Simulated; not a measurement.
**Run report: Pt, single-point calculation**

Pt (slab, 5 atoms in the cell), computed with DFT, LDA, all-electron PAW with datasets made for the crystal, scalar-relativistic, no spin polarisation.

It belongs to a series of runs on one base structure; here: crystal datasets.

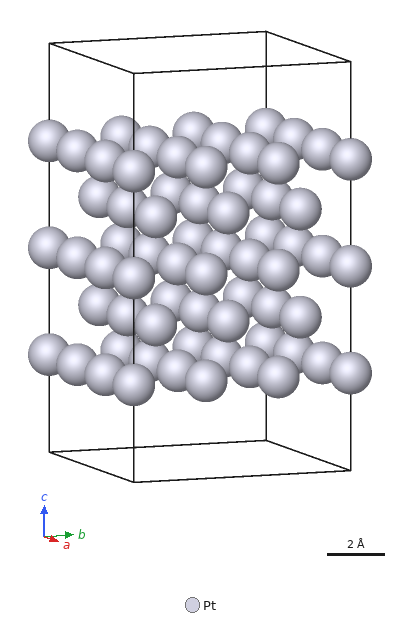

Fig. 1: The structure (spheres-only view of the 3 × 3 repeat of the cell, with the vacuum cut short, seen slightly off an axis).

**The input**
```yaml
crystal:
  lattice:
    - [2.7543088548, 0.0, 0.0]
    - [0.0, 2.7543088548, 0.0]
    - [0.0, 0.0, 23.7904]
  atoms:
    - { symbol: Pt, position: [0.0, 0.0, 0.3389327928] }
    - { symbol: Pt, position: [0.5, 0.5, 0.4185299866] }
    - { symbol: Pt, position: [0.0, 0.0, 0.4999999999] }
    - { symbol: Pt, position: [0.5, 0.5, 0.5814700133] }
    - { symbol: Pt, position: [0.0, 0.0, 0.6610672075] }
kpoints:
  mp_grid: { grid: [13, 13, 1] }
scf:
  occupations: { method: fermi_dirac, width: 0.1 }
hamiltonian:
  xc: lda
  pseudopotentials: { kind: all_electron, datasets: crystal }
output:
  forces: true
  stress: true
  eigenvalues: true
efield:
  axis: 3
  amplitude: 0
  dipole_correction: true
```

Launched with:
```bash
dft run input.yaml --threads 2 --pin off --max-ram 4096MiB --backend cpu --events-out ev --progress --plain --runs-dir out
```

**Log**
```
hamiltonian.pseudopotentials.datasets: crystal makes datasets for this crystal and solves the spheres of its atoms anew in each pass: cutoff 280.0 eV, the density's 1120.0 eV; recipe fb74e4d5d733.33, for an error of 0.50 meV an atom under PBE, 2.5 meV for the cell; an energy difference from a run of another recipe may be off by several times the error for the cell, under r2SCAN by more, where some 0.1 meV an atom stays at smaller errors; Pt in spheres of 1.355 Å, 10 of its electrons in bands, 8 on its site; only band paths and densities of states list, in semicore columns, the levels of the semicore shells that are solved separately: 5s of Pt, 5p of Pt
band count auto-derived: 31 (N_el = 50.0; filled up to band 25; 30 by the electrons, moments and atoms)
Engine: dft, x86_64-unknown-linux-gnu
Pseudopotentials: kind: all_electron
Pseudopotential: Pt, paw, valence charge 18, recommended cutoff 280 eV (normal), crystal/all_electron/lda/scalar/gaussian/Pt, Koelling and Harmon's equation, gaussian nucleus
Functional definition: SPW92
  exchange = slater_x
  correlation = pw_c
Crystal: 5 atoms, lattice volume = 180.479 Å³
Basis set: ecut = 280 eV, 1965 PW (Γ)
Bands: 31, of which v1, the nominal top of the filled ones, is band 25 counted from 1 (24 counted from 0)
Symmetry: 8 space group operations
k-points: 28 of 169
Non-local potential: Pt, projectors of the file, l = 0: 1, l = 1: 1, l = 2: 2
PAW form: soft (Blöchl's): semilocal exchange-correlation on the pseudo side does not see the compensation charge
PAW one-centre angular grid: Pt, 590 points (default); XC on its mesh's 1811 points in the sphere
Initial density: superposition of atomic densities (neutral atoms: chi_scale 0, normalization atom)
Initial wavefunctions: pseudopotential atomic-orbital guess
Functional: x = slater, c = lda
iter 1 solved again at ethr=3.08e-2 eV; its pass at ethr=1.00e-1 eV (dr2=1.54e1 eV) is discarded
SCF iter   1: F=—  HF=-2503398.122142 eV  |F-HF|=—  |Δ(HF+E_count)|=         —  Δρ=7.92e-2  dr2=1.55e1  ethr=3.08e-2  p=0.000 e·Å  D=1.53e-13 V/Å  ΔV_dip=-0.00 eV  dr2_dipole=8.46e-10  V_vac-E_F(+/−)=4.85/4.85 eV  ⟨swp⟩=2.1  Hψ=4489  notcnv=0
efield: sawtooth ramp at fractional position 0.9500 (placed from the atoms, in the widest stretch of the axis that holds none; the zero of the levels goes with the place), width 0.1000; the density the first Hamiltonian is built on has a dipole p = 0.000 e·Å; the dipole correction subtracts the counter field D = 1.53e-13 V/Å, which shifts the + side's vacuum level by -0.00 eV against the − side's; the planar-averaged density in the ramp window peaks in size at 6.2e-7 e/Å³
preconditioner: auto → LDOS  [metal: Δε(μ)=0.024 eV  Ē_g=6.025 eV  σ=0.100 eV  W_gap=0.06  n_scr=16 (ndim 8)  ℏωp=19.5 eV  f_vac=0.520  D(μ)=7.24/eV (n_scr^D=64)  β→1.0]
SCF iter   2: F=—  HF=-2503396.207217 eV  |F-HF|=—  |Δ(HF+E_count)|=    1.91e0  Δρ=4.15e-2  dr2=9.95e0  ethr=3.08e-2  p=0.000 e·Å  D=1.37e-5 V/Å  ΔV_dip=-0.00 eV  dr2_dipole=1.37e-8  V_vac-E_F(+/−)=5.20/5.20 eV  ⟨swp⟩=3.1  Hψ=2243  notcnv=0
iter 3 solved again at ethr=1.83e-3 eV; its pass at ethr=1.99e-2 eV (dr2=9.15e-1 eV) is discarded
SCF iter   3: F=—  HF=-2503395.363015 eV  |F-HF|=—  |Δ(HF+E_count)|=   8.44e-1  Δρ=1.45e-2  dr2=9.77e-1  ethr=1.83e-3  p=0.000 e·Å  D=2.75e-5 V/Å  ΔV_dip=-0.00 eV  dr2_dipole=1.27e-7  V_vac-E_F(+/−)=6.04/6.04 eV  ⟨swp⟩=3.1  Hψ=3807  notcnv=0
SCF iter   4: F=—  HF=-2503395.282496 eV  |F-HF|=—  |Δ(HF+E_count)|=   8.05e-2  Δρ=7.27e-3  dr2=5.73e-1  ethr=1.83e-3  p=0.000 e·Å  D=7.10e-6 V/Å  ΔV_dip=-0.00 eV  dr2_dipole=2.68e-8  V_vac-E_F(+/−)=5.82/5.82 eV  ⟨swp⟩=3.0  Hψ=2103  notcnv=0
SCF iter   5: F=—  HF=-2503395.231769 eV  |F-HF|=—  |Δ(HF+E_count)|=   5.07e-2  Δρ=1.81e-3  dr2=4.41e-2  ethr=1.15e-3  p=-0.000 e·Å  D=-9.64e-7 V/Å  ΔV_dip=0.00 eV  dr2_dipole=2.42e-10  V_vac-E_F(+/−)=5.98/5.98 eV  ⟨swp⟩=2.1  Hψ=1734  notcnv=0
SCF iter   6: F=—  HF=-2503395.234413 eV  |F-HF|=—  |Δ(HF+E_count)|=   2.64e-3  Δρ=1.12e-3  dr2=9.95e-3  ethr=8.82e-5  p=-0.000 e·Å  D=-9.62e-7 V/Å  ΔV_dip=0.00 eV  dr2_dipole=2.49e-9  V_vac-E_F(+/−)=6.04/6.04 eV  ⟨swp⟩=2.4  Hψ=1647  notcnv=0  defer=1
SCF iter   7: F=—  HF=-2503395.234187 eV  |F-HF|=—  |Δ(HF+E_count)|=   2.26e-4  Δρ=6.72e-4  dr2=2.67e-3  ethr=1.99e-5  p=0.000 e·Å  D=3.75e-7 V/Å  ΔV_dip=-0.00 eV  dr2_dipole=1.93e-9  V_vac-E_F(+/−)=6.03/6.03 eV  ⟨swp⟩=2.0  Hψ=1896  notcnv=0
SCF iter   8: F=—  HF=-2503395.234139 eV  |F-HF|=—  |Δ(HF+E_count)|=   4.87e-5  Δρ=3.49e-4  dr2=7.74e-4  ethr=5.35e-6  p=0.000 e·Å  D=8.23e-7 V/Å  ΔV_dip=-0.00 eV  dr2_dipole=6.54e-12  V_vac-E_F(+/−)=6.03/6.03 eV  ⟨swp⟩=2.0  Hψ=1633  notcnv=0
SCF iter   9: F=—  HF=-2503395.234115 eV  |F-HF|=—  |Δ(HF+E_count)|=   2.36e-5  Δρ=1.91e-4  dr2=1.51e-4  ethr=1.55e-6  p=0.000 e·Å  D=6.68e-7 V/Å  ΔV_dip=-0.00 eV  dr2_dipole=5.46e-10  V_vac-E_F(+/−)=6.03/6.03 eV  ⟨swp⟩=2.0  Hψ=1632  notcnv=0
SCF iter  10: F=—  HF=-2503395.234107 eV  |F-HF|=—  |Δ(HF+E_count)|=   7.85e-6  Δρ=1.16e-4  dr2=1.22e-4  ethr=3.03e-7  p=0.000 e·Å  D=2.95e-8 V/Å  ΔV_dip=-0.00 eV  dr2_dipole=2.78e-10  V_vac-E_F(+/−)=6.03/6.03 eV  ⟨swp⟩=2.0  Hψ=1634  notcnv=0
SCF iter  11: F=—  HF=-2503395.234104 eV  |F-HF|=—  |Δ(HF+E_count)|=   3.18e-6  Δρ=1.92e-5  dr2=8.31e-7  ethr=2.43e-7  p=-0.000 e·Å  D=-1.69e-7 V/Å  ΔV_dip=0.00 eV  dr2_dipole=2.70e-10  V_vac-E_F(+/−)=6.03/6.03 eV  ⟨swp⟩=2.0  Hψ=1632  notcnv=0
SCF iter  12: F=-2503395.234104 eV  HF=-2503395.234104 eV  |F-HF|=1.35e-8  |Δ(HF+E_count)|=   6.29e-8  Δρ=4.07e-6  dr2=3.56e-8  ethr=1.66e-9  p=0.000 e·Å  D=1.84e-9 V/Å  ΔV_dip=-0.00 eV  dr2_dipole=2.12e-11  V_vac-E_F(+/−)=6.03/6.03 eV  ⟨swp⟩=3.4  Hψ=1808  notcnv=0
SCF 1 converged in 12 iterations: F = -2503395.234141 eV  dr2 = 3.56e-8
  Residual-converged pass: ⟨swp⟩=3.9  Hψ=2348  notcnv=0  max |occ|·‖R‖ = 6.6e-6 eV (tolerance 6.7e-6 eV)  dr2=3.16e-8  dr2_onsite=1.31e-8  max |Δocc| = 8.5e-10
  greatest PAW one-centre occupation: 0.815 electrons in one spin orbital (limit 2), on the Pt atom at site 1 (counted from 0), in its partial waves of l = 2
```

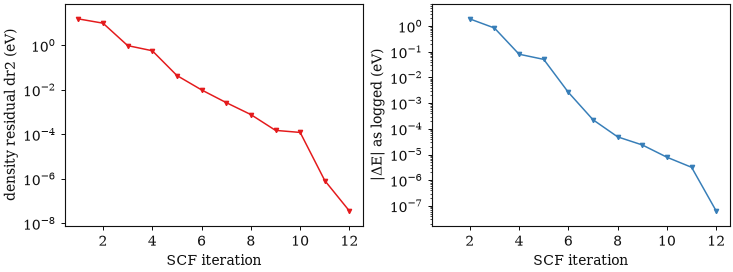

Fig. 2: Convergence of the self-consistent field: density residual dr2 and size of the energy change against the SCF iteration. The residual falls at every step.

```
SCF converged after 12 iterations
Free energy (F): -2503395.234141 eV
Harris-Foulkes:  -2503395.234141 eV  (|F-HF|=1.35e-8)
Internal energy: -2503394.961247 eV  (E = F + TS)
E sigma→0 (E₀):  -2503395.097694 eV
Entropy (-TS):   -0.272894 eV (-54.579 meV/atom)
Past the cutoff: the bands carry plane waves up to 1.75 times it, of which those up to 1.5 times it add -0.000595 eV an atom, each by itself; the spheres take 0.000471 eV an atom off the energy for waves past 1.75 times it
By the cutoff:   a pressure is off by up to 0.007 GPa (1.2 times the spheres' own share and the shells' term, over an atom's volume, and 0.004 GPa: a bound that held against runs at twice the plane waves)
Past the cutoffs: a stress includes 0.0020 GPa for waves and charges beyond them, in addition to the slope of what the spheres take
In the spheres:  the bands' charges fall short by 5.9e-7 e at most (sound up to 1e-3), those of shells solved beside the bands by 4.9e-7 e (sound up to 5e-4)
Fermi energy:    8.401224 eV
Dipole field:    D = 0.000006 V/Å  (p = 0.000006 e·Å, saw-weighted, corrected)
Work function:   Φ+ = 6.0310 eV   Φ− = 6.0312 eV
Levels:          The Fermi level and band energies are counted from a zero that moves with the ramp; work functions are not
--- Per-component energies (eV) ---
  E_band       = 246.276148
  E_kinetic    = 904.890875
  E_local      = -143449.569361  (includes V_loc(G=0)·N_el)
  E_nonlocal   = 947.281166
  E_hartree    = 71325.201720
  E_xc         = -452.413895
  E_vxc        = -512.886203  (∫ρ·V_xc dr)
  E_paw        = -2518303.949029  (= ΣΔE_a)
  E_vpaw       = -29685.786848  (= ΣTr[D̂ρ^β])
  E_efield     = 0.000000  (sawtooth field / dipole correction)
  E_vefield    = 0.000000  (∫n·V_field dr)
  E_ewald      = 56241.659526
  E_smearing   = -0.272894  (= −TS)
  E_closure    = 29391.937753  (closes the sum)
  Σ components = -2503395.234141   (vs F -2503395.234141, Δ=0.00e0)
  The terms above E_closure are by the made datasets' own strengths, without shells solved beside the bands.
--- Forces (eV/Å), atoms counted from 1 ---
  atom   1  Pt     0.00000000     0.00000000    -0.00030116
  atom   2  Pt    -0.00000000     0.00000000    -0.00256996
  atom   3  Pt     0.00000000     0.00000000    -0.00000819
  atom   4  Pt     0.00000000     0.00000000     0.00256085
  atom   5  Pt    -0.00000000     0.00000000     0.00029479
  max |Σ_I F_I| component: 2.37e-5 eV/Å
--- Stress (GPa, compression-positive) ---
       -3.207052       0.000000       0.000000
        0.000000      -3.207052       0.000000
        0.000000       0.000000       0.010570
  P = ⅓ Tr σ = -2.1345 GPa (-21.345 kbar)
  It holds what live shells' own plane waves past their cutoff add
--- Band table (eV; the first three rows and the last of 28) ---
  k-point 0: bands = ["-1.7489", "-0.4103", "0.9809", "1.5508", "1.6241", "1.8220", "2.2404", "3.1329", "4.0299", "4.4106", "4.6099", "4.6099", "5.4355", "5.4355", "5.6490", "6.1480", "6.6693", "6.6693", "6.6933", "6.7528", "6.7548", "7.1962", "7.7856", "7.9875", "7.9875", "8.4134", "8.5346", "8.7337", "8.7337", "9.0582", "10.3195"]
  k-point 1: bands = ["-1.5927", "-0.2744", "1.1008", "1.6611", "1.7322", "1.9412", "2.3355", "3.1934", "4.0362", "4.4887", "4.6086", "4.6472", "5.1103", "5.3969", "5.7720", "5.9720", "6.4368", "6.4490", "6.6908", "6.7076", "7.3088", "7.3104", "7.4410", "7.5401", "8.2163", "8.2475", "8.2657", "8.4419", "8.7810", "9.6584", "11.0715"]
  k-point 2: bands = ["-1.1462", "0.0858", "1.3605", "1.8954", "2.0976", "2.1384", "2.7337", "3.4606", "4.0315", "4.6709", "4.6938", "4.7456", "4.7981", "5.1648", "5.2748", "6.0540", "6.0997", "6.4475", "6.5269", "6.7130", "7.0465", "7.0475", "7.2358", "7.3300", "8.0561", "8.1129", "8.4898", "8.5232", "8.7590", "10.6289", "12.3465"]
  k-point 27: bands = ["1.3139", "1.3881", "1.7646", "1.7697", "2.0721", "2.7005", "2.7303", "2.7442", "3.1480", "4.2146", "4.2499", "6.0246", "6.1131", "6.7808", "7.1485", "7.6943", "8.0495", "8.0651", "8.0724", "8.2819", "8.5809", "8.7217", "8.7389", "9.2356", "9.3175", "10.8525", "11.7300", "13.1221", "13.9896", "14.9212", "15.6518"]
  guard bands above this table: 0 of the run's 31 bands, where the rule asks 3: the bands that hold charge and the lowest empty level above them stay in the table. A level can be missing at the table's top as with no guard band: raise scf.n_extra_bands
```

**Results in brief**

- outcome: converged
- electrons in bands (core shells apart): 50
- free energy: −2503395.2341 eV
- Fermi energy: 8.401 eV
- largest force (length of the vector): 0.003 eV/Å
- hardware: 2 threads of Intel Xeon (Sapphire Rapids), 32 GiB of memory available, shared host
- wall time: 32 s (CPU time 63 s)
- peak memory: 1.1 GiB

Spin–orbit coupling is left out, which matters for Pt.
